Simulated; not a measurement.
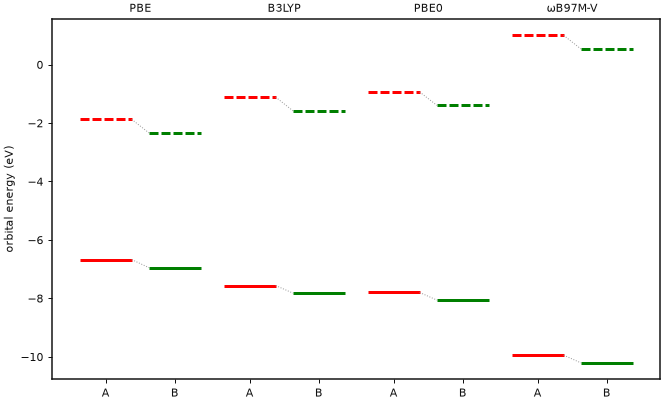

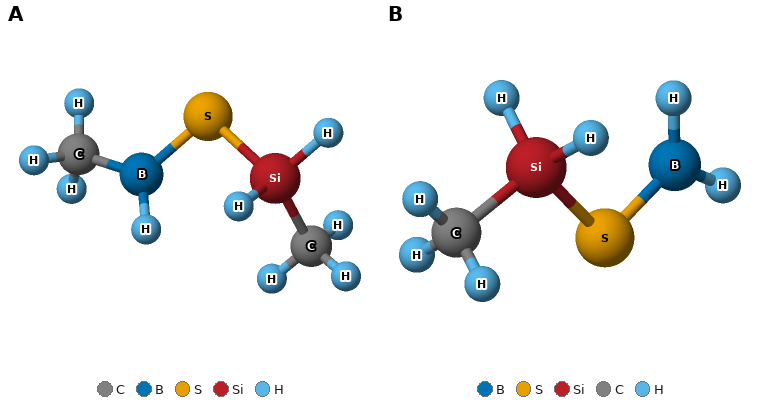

One change: A, C₂H₉BSSi (SMILES CBS[SiH2]C), becomes B, CH₇BSSi (SMILES BS[SiH2]C). CH₃ on B is replaced by H. HOMO (solid) and LUMO (dashed) computed in def2-TZVPP at PBE0-D4/def2-TZVP geometries, both minima by their frequencies, gas phase. Empty levels above zero depend strongly on the basis.

What does the change do to HOMO and LUMO?

Answer. PBE: the HOMO falls by 0.28 eV, the LUMO falls by 0.47 eV, and the separation goes from 4.80 to 4.61 eV. B3LYP: the HOMO falls by 0.26 eV, the LUMO falls by 0.47 eV, and the separation goes from 6.45 to 6.24 eV. PBE0: the HOMO falls by 0.26 eV, the LUMO falls by 0.46 eV, and the separation goes from 6.86 to 6.67 eV. ωB97M-V: the HOMO falls by 0.26 eV, the LUMO falls by 0.47 eV, and the separation goes from 10.95 to 10.74 eV.

Do the functionals agree on the effect?

Answer. They agree on the direction for both levels; the HOMO shift lies between −0.28 and −0.26 eV and the LUMO shift between −0.47 and −0.46 eV, while the separations themselves differ by up to 6.1 eV between functionals.

Known limits of this run: one conformer of each flexible molecule.
